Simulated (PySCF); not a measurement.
C3H6O3S (SMILES C=CS(=O)(=O)OC)

Input file:

```
{"job": {"xc": "PBE0", "basis": "def2-SVPD", "nstates": 6, "ntriplets": 0, "solvent": "chloroform", "kind": "uv"}, "charge": 0, "multiplicity": 1}
C      2.473022     0.133541    -0.409798
C      1.525490     0.403291     0.457174
S      0.010122    -0.527380     0.393356
O      0.114067    -1.615825    -0.528396
O     -0.472554    -0.810035     1.709251
O     -0.912931     0.635741    -0.264035
C     -2.253427     0.228065    -0.464473
H      2.316431    -0.656638    -1.125711
H      3.412101     0.662555    -0.442199
H      1.546076     1.152592     1.225851
H     -2.781142     1.074602    -0.900184
H     -2.281046    -0.629142    -1.141088
H     -2.700597    -0.050880     0.492397
```

Launched as:

```sh
OMP_NUM_THREADS=1 python ens_run.py task.json out
```

Geometry: GFN2-xTB.

Method: PySCF 2.14.0, PBE0/def2-SVPD, SCF density, in a chloroform solvent model.

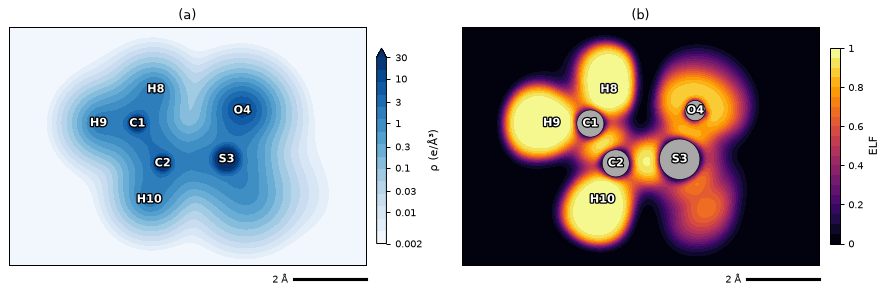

Figure 1. (a) electron density; (b) ELF on the plane of atoms C1, C2 and H10. Grey discs cover the atomic cores in the ELF map.

> Describe what can be read from this map.

Atoms in the plane: C, S, O and H. C–C (1.31 Å): ρ at the midpoint is about 2.4 e/Å³; the ELF peaks at about 0.90 between the atoms (a multiple bond). S–O (1.43 Å): ρ is about 2.4 e/Å³ halfway; the ELF peaks at about 0.85 between the atoms: a polar covalent bond. C–S (1.78 Å): ρ at the midpoint is about 1.5 e/Å³; the ELF peaks at about 0.95 between the atoms; a covalent bond. C–H (1.07 Å): ρ is about 2 e/Å³ halfway; the ELF climbs to about 1 towards the hydrogen, as it does in any bond to H; an ordinary covalent bond to hydrogen. The ELF also peaks beside O4, away from the bonds: lone-pair regions.

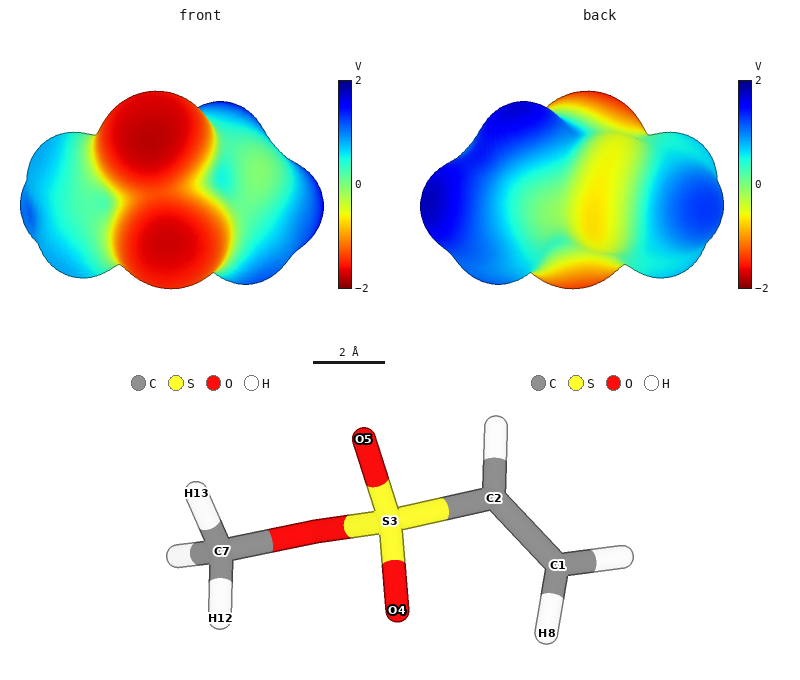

Figure 2. The electrostatic potential painted on the density surface at 0.002 e/bohr³, seen from the front and from behind; red is negative and blue positive. The bare structure is drawn below in the same view.

> Describe the electrostatic potential map.

The most negative region (about −1.8 V, or −42 kcal/mol for a unit charge) lies over O5, the most positive (about +1.8 V, or +42 kcal/mol for a unit charge) over H9. O5 is a likely acceptor of a hydrogen bond.

> How polar is the molecule by this calculation?

Its dipole moment is 3.86 D.

Time and hardware: the TDDFT PBE0/def2-SVPD run behind this (13 atoms in its input) took 31 s on one thread of Arm Neoverse V1, with a peak memory of 0.93 GiB. The host was shared with other jobs.
